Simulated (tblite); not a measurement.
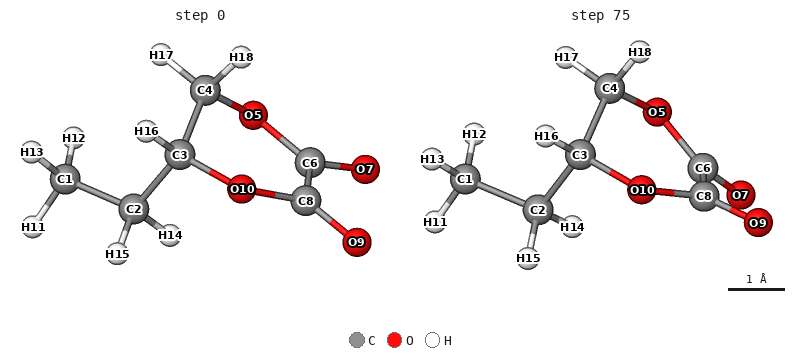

The structure of C₆H₈O₄ before (left) and after (right) a relaxation, at one scale.

Style: ball-and-stick. Shown at a tilt.

Method: tblite 0.8.0, GFN2-xTB geometry optimisation, gas phase. 

### Describe what moved and what it gained.

The largest move after the best rigid fit is that of O7, 0.66 Å. Largest moves by element: O 0.66 Å, H 0.27 Å, C 0.19 Å. Among the contacts that change: C6–C8 1.442 → 1.546 Å, C8–O10 1.415 → 1.340 Å, C6–O7 1.269 → 1.195 Å, O5–C6 1.410 → 1.343 Å. Bond angles that change, for instance: O5–C4–H17 114.4° → 106.0°, C3–C4–H18 103.8° → 109.6°, O5–C4–H18 105.1° → 109.8°. Groups turn about C6–C8 by about 30°, O5–C6 by about 25°. The energy falls by 22.7 kcal/mol in 75 geometry steps. The run took 0.49 s on 1 thread of Arm Neoverse V1, on a shared host.
